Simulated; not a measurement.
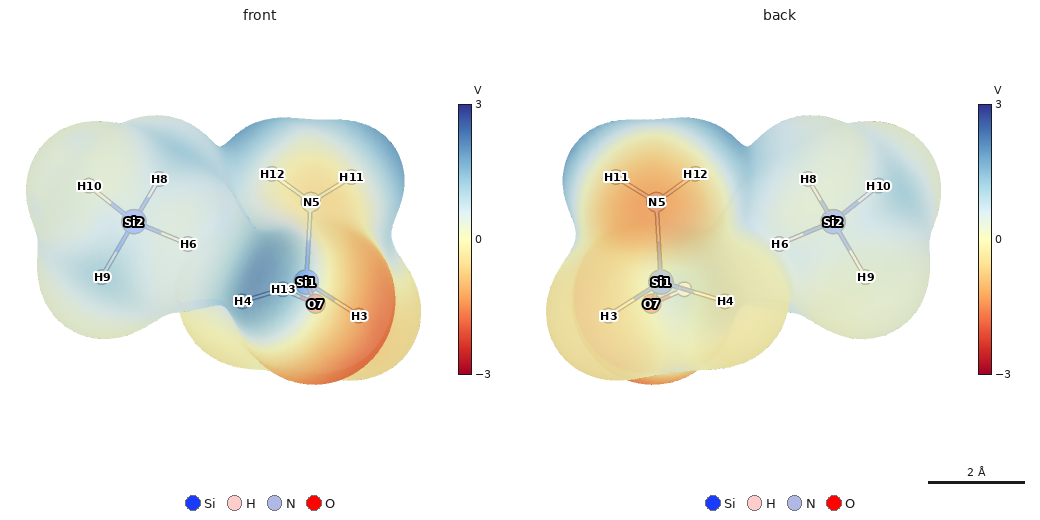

*H5NOSi···SiH4. The electrostatic potential painted on the density surface at 0.002 e/bohr³, seen from the front and from behind; the colour scale runs from red (negative) to blue (positive).*

Method: UKS B3LYP-D4/6-31G*.

```yaml
atoms:
  - { symbol: Si, position_ang: [-1.1955, 1.2330, -0.3781] }
  - { symbol: Si, position_ang: [0.9748, -2.0989, 0.4889] }
  - { symbol: H, position_ang: [-2.2683, 2.2355, -0.5568] }
  - { symbol: H, position_ang: [-1.6475, 0.0345, 0.3830] }
  - { symbol: N, position_ang: [0.0453, 1.9136, 0.6053] }
  - { symbol: H, position_ang: [0.8689, -1.4453, -0.8432] }
  - { symbol: O, position_ang: [-0.8068, 0.8192, -1.9480] }
  - { symbol: H, position_ang: [1.1507, -1.0487, 1.5249] }
  - { symbol: H, position_ang: [-0.2608, -2.8733, 0.7576] }
  - { symbol: H, position_ang: [2.1577, -2.9964, 0.4903] }
  - { symbol: H, position_ang: [0.4752, 2.8015, 0.3776] }
  - { symbol: H, position_ang: [0.6700, 1.3239, 1.1405] }
  - { symbol: H, position_ang: [-0.1639, 0.1016, -2.0420] }
```

Q: Which sites attract a positive test charge, and which a negative one?

A: A positive charge is drawn to the negative regions and a negative charge to the positive ones. The most negative region (about −1.7 V) lies over O7, the most positive (about +2.0 V) over H13. O7 is a likely acceptor of a hydrogen bond.

Run time: a run of the B3LYP-D4/6-31G* relaxation behind this (13 atoms in its input) took 2.3 min (wall time) on 2 threads of Arm Neoverse N1, with a peak memory of 0.26 GiB. Launch command: `dft run input.yaml --threads 2 --pin off --max-ram 3072MiB --backend cpu --events-out ev --progress --plain --runs-dir out`. The host was shared with other jobs. The program was a development build.
